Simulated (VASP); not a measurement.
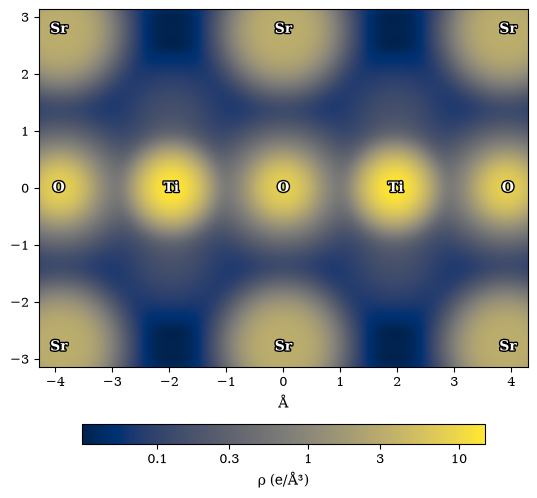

Figure. SrTiO3. Valence electron density on the (101̄) plane of the conventional cell.

Space group Pm-3m; a generated structure, not necessarily the stable one; computed pressure about −6 GPa in this cell.

All numbers below come from Kohn-Sham DFT of a periodic cell, HSE06, VASP PAW PBE potentials, recommended (VASP 6.6.1).

What do the fields say about this system?

Answer. The plane passes through Sr, Ti and O nuclei.
Ti–O (1.97 Å): ρ is about 0.68 e/Å³ halfway.
Sr–O (2.79 Å): ρ at the midpoint is about 0.14 e/Å³.
Between the atoms the lowest density in this plane is 0.03 e/Å³.

Metal or insulator at this level of theory?

Answer. It is gapped, with a Kohn–Sham gap of 3.3 eV on the k-point mesh, an upper bound to the gap of this method.

Timing: the VASP run behind this (5 atoms in its input) took 18 min of wall time on 8 MPI ranks of Intel Xeon Platinum 8259CL (Skylake/Cascade Lake). The command was `mpirun -np 8 vasp_std > vasp.out`. The host was shared with other jobs, which can slow a run.
